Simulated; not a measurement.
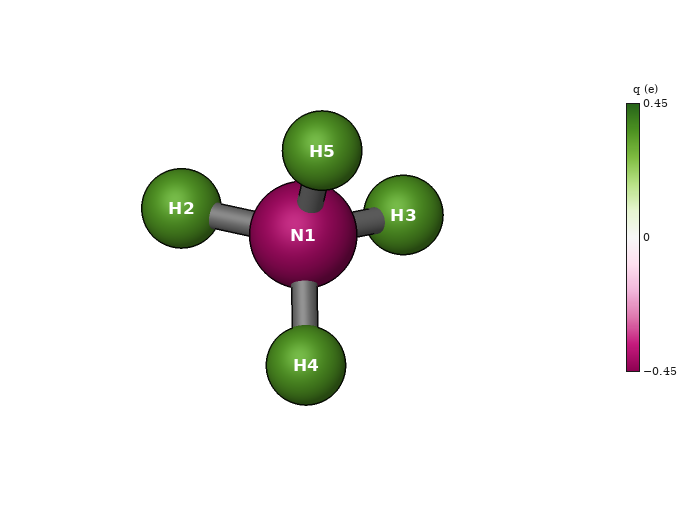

Atoms are coloured by their Mulliken charges. Charge +1, singlet. The geometry was computed by an optimisation with PBE0-D4/def2-TZVP. No frequency run is at hand to confirm it as a minimum. Level of theory: RKS PBE0-D4/def2-TZVP.

Give the Mulliken charges atom by atom.

```
atom  value (e)
  N1      −0.42
  H2       0.35
  H3       0.36
  H4       0.35
  H5       0.35
```

Mulliken values depend strongly on the basis set and can even reverse the polarity of a bond.

Run time: the PBE0-D4/def2-TZVP relaxation behind this (5 atoms in its input) took 1.8 s of wall time on 2 threads of AMD EPYC 7R13. The host was shared with other jobs. The program was a development build.
